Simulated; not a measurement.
The compound is MnS2 (1T sheet).

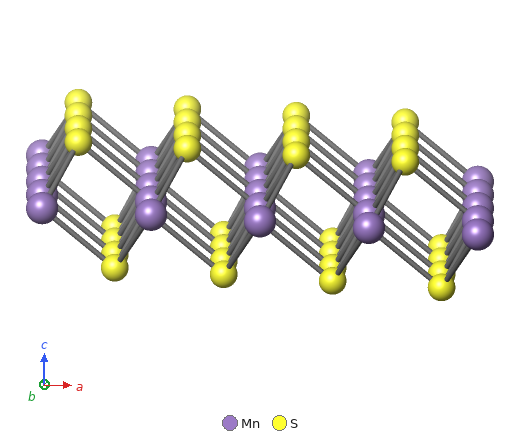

The structure (manganese light purple, sulfur yellow). 4×4×1 cells are drawn. Some periodic images of atoms are drawn too.

The cell holds 3 atoms: 1 Mn and 2 S. Its edges and angles: a = 2.984 Å, b = 2.984 Å, c = 29.382 Å, α = 90.0°, β = 90.0°, γ = 120.0°. Vacuum lies along c.

```xyz
3
Lattice="0.0000 2.1099 2.1099 2.1099 -2.1099 0.0000 16.9635 16.9635 -16.9635" Properties=species:S:1:pos:R:3
Mn    5.4244    5.4244   -5.4244
S     7.6509    5.5411   -5.5411
S     5.3078    5.3078   -3.1980
```

The structure was relaxed with LDA. The structure was generated from a model, not taken from a measurement. The runs that relaxed it are not among those shown. The program's search for lower electronic states was switched off, so nothing shows that the state found is the lowest. PAW set soft_2, made with PBE.

A constrained-RPA run (non-magnetic LDA; Mn t2g + anion p, bands v8 to c1, 6×6×1 mesh, medium accuracy) builds 9 functions on bands 8.3 eV wide, with 15.0 electrons in the window. The bare on-site interaction is 20.0 eV and the bare J 0.72 eV.

Question: What U and J survive the screening?

On the Mn t2g shell, U = 4.19 eV (21 % of the bare value), U′ = 3.08 eV, J = 0.55 eV.

The parent state is non-magnetic and the interaction static (zero frequency); U depends on the window and the orbitals, so it belongs to this model alone. A window that holds the anion p bands defines a model with explicit ligands; its U belongs to that model and is not the U of DFT+U.

Run time: 2.1 min on 8 threads of Arm Neoverse V2, shared host (SCF and constrained RPA, LDA, MnS2, 3 atoms, k-mesh 9×9×1, cutoff 420 eV, screening k-mesh 6×6×1).

[Paths, hosts, dates, memory and timing lines, banners, echoed tables and standing remarks are left out of the program output.]

[Logs are printed without paths, hosts, clocks, repeated set-up lines and the standing remarks that a program may print on its own settings, such as how far it seeks lower states.]

[Runs of the session that timed out or met a known fault of the program may be left out.]

[Hosts, paths, dates, database ids (printed as entryN), source tags and the programs' standing remarks are cut or masked in the printed files.]
